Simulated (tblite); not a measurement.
# GaAlH4O (SMILES [AlH2][O][GaH2]): IPEA1-xTB (GB ε = 80.2, born kernel still)

What is the energy difference between two shapes of GaAlH4O at IPEA1-xTB (GB ε = 80.2, born kernel still)? The job is set up through an ASE script.

Program for the calculation: tblite 0.8.0.

10 further runs of the same task are left out: 1 that didn't finish, 9 set aside as unsound or not needed.

### 1 The structure to begin with

The species is GaAlH4O (7 atoms), meant as a singlet with charge 0. As SMILES, `[AlH2][O][GaH2]`. The shape comes from GFN2-xTB, which is rough for such elements, and wasn't checked as a minimum.

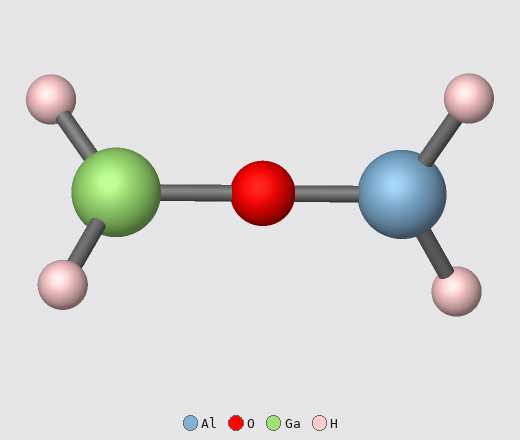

Viewed from a chosen angle; aluminium light blue, oxygen red, gallium green, hydrogen pink.

### 2 A single-point energy at IPEA1-xTB (GB ε = 80.2, born kernel still)

Input file script.py:

```python
import json
import numpy as np
from ase import Atoms
from tblite.ase import TBLite
from ase.units import kJ, mol as mol_
from ase.units import Debye

system = Atoms(
    symbols=["Al", "O", "Ga", "H", "H", "H", "H"],
    positions=[
        [-1.425750, 0.053540, -0.940530],
        [-0.027230, 0.002820, -0.018210],
        [1.446260, -0.051820, 0.952040],
        [-2.295360, -1.208530, -1.020910],
        [-1.777930, 1.358760, -1.666120],
        [1.486350, 0.817690, 2.239460],
        [2.593660, -0.972460, 0.454270],
    ],
)
start = system.get_positions()

system.calc = TBLite(method="IPEA1-xTB", solvation=("gb", 80.2, "still"))
print(f"E: {system.get_potential_energy() / (kJ / mol_):.6f} kJ/mol")
print(f"Dipole: {np.linalg.norm(system.get_dipole_moment()) / Debye:.4f} D")
print("Charges:", np.round(system.get_charges(), 4))
json.dump(dict(energy=system.get_potential_energy(), forces=system.get_forces().tolist(), dipole=system.get_dipole_moment().tolist(), charges=system.get_charges().tolist(),
               symbols=system.get_chemical_symbols(), start=start.tolist(), final=system.positions.tolist()), open("results.json", "w"))
```

Started as:

```console
$ python script.py
```

What it wrote:

```text
------------------------------------------------------------
  cycle        total energy    energy error   density error
------------------------------------------------------------
      1     -9.521951460160  -9.5798695E+00   4.6148415E-01
      2     -9.721494675832  -1.9954322E-01   2.4172344E-01
      3     -9.747026965853  -2.5532290E-02   1.7296562E-01
      4     -9.798030847483  -5.1003882E-02   2.7844918E-02
      5     -9.800136573748  -2.1057263E-03   1.4504950E-02
      6     -9.800950266341  -8.1369259E-04   2.7452854E-03
      7     -9.800962809147  -1.2542807E-05   4.7278278E-04
      8     -9.800963558983  -7.4983585E-07   1.3635079E-04
      9     -9.800963622625  -6.3641957E-08   2.5760381E-05
     10     -9.800963625231  -2.6056561E-09   3.0443564E-06
------------------------------------------------------------

 total:                                   0.003 sec
E: -25732.426457 kJ/mol
Dipole: 0.0661 D
Charges: [ 0.3524 -0.3634  0.2067 -0.067  -0.0669 -0.031  -0.0309]
```

It took 0.12 s on 1 thread of Intel Xeon 6975P-C (Granite Rapids), shared host.

### 3 The distorted shape

Input file xtb_job.py:

```python
import json
import numpy as np
from ase import Atoms
from tblite.ase import TBLite
from ase.units import Debye

system = Atoms(
    symbols=["Al", "O", "Ga", "H", "H", "H", "H"],
    positions=[
        [-1.402607, 0.074473, -0.927506],
        [-0.023000, -0.002434, -0.090243],
        [1.483991, -0.031614, 0.913924],
        [-2.270149, -1.166968, -1.023590],
        [-1.763100, 1.366564, -1.657695],
        [1.491774, 0.832353, 2.230395],
        [2.595118, -0.968481, 0.454915],
    ],
)
start = system.get_positions()

system.calc = TBLite(method="IPEA1-xTB", solvation=("gb", 80.2, "still"))
print(f"Energy: {system.get_potential_energy():.6f} eV")
print(f"Dipole: {np.linalg.norm(system.get_dipole_moment()) / Debye:.4f} D")
print("Charges:", np.round(system.get_charges(), 4))
json.dump(dict(energy=system.get_potential_energy(), forces=system.get_forces().tolist(), dipole=system.get_dipole_moment().tolist(), charges=system.get_charges().tolist(),
               symbols=system.get_chemical_symbols(), start=start.tolist(), final=system.positions.tolist()), open("results.json", "w"))
```

Started as:

```console
$ python xtb_job.py
```

What it wrote:

```text
------------------------------------------------------------
  cycle        total energy    energy error   density error
------------------------------------------------------------
      1     -9.519864635490  -9.5837674E+00   4.6200980E-01
      2     -9.718052265081  -1.9818763E-01   2.4271650E-01
      3     -9.743454781019  -2.5402516E-02   1.7362811E-01
      4     -9.795311997742  -5.1857217E-02   2.7493931E-02
      5     -9.797421793031  -2.1097953E-03   1.4017384E-02
      6     -9.798180638942  -7.5884591E-04   2.3466489E-03
      7     -9.798187241262  -6.6023197E-06   1.9985192E-04
      8     -9.798187321728  -8.0465945E-08   1.4938343E-04
      9     -9.798187403935  -8.2207379E-08   1.2637223E-05
------------------------------------------------------------

 total:                                   0.002 sec
Energy: -266.622260 eV
Dipole: 0.6841 D
Charges: [ 0.3426 -0.3616  0.2175 -0.0749 -0.0773 -0.0258 -0.0206]
```

Wall time 0.12 s (1 thread of Intel Xeon 6975P-C (Granite Rapids), shared host).

### 4 Results

Level: IPEA1-xTB (GB ε = 80.2, born kernel still).

| quantity | value |
| --- | --- |
| first shape: total energy | -9.80096 Eh |
| first shape: dipole moment | 0.07 D |
| first shape: largest force on an atom | 1.193 eV/Å |
| distorted shape: total energy | -9.79819 Eh |
| distorted shape: dipole moment | 0.68 D |
| distorted shape: largest force on an atom | 2.454 eV/Å |
| energy change with the atoms displaced | 0.076 eV |

**Reading.** With the atoms displaced the energy rises by 0.08 eV (1.7 kcal/mol). The first shape isn't relaxed at this level, so the change isn't measured from a minimum. The largest force (first shape) is 1.19 eV/Å: the shape isn't a stationary point for this species at this level. Mulliken charges (first shape) run from -0.36 on O2 to +0.35 on Al1.
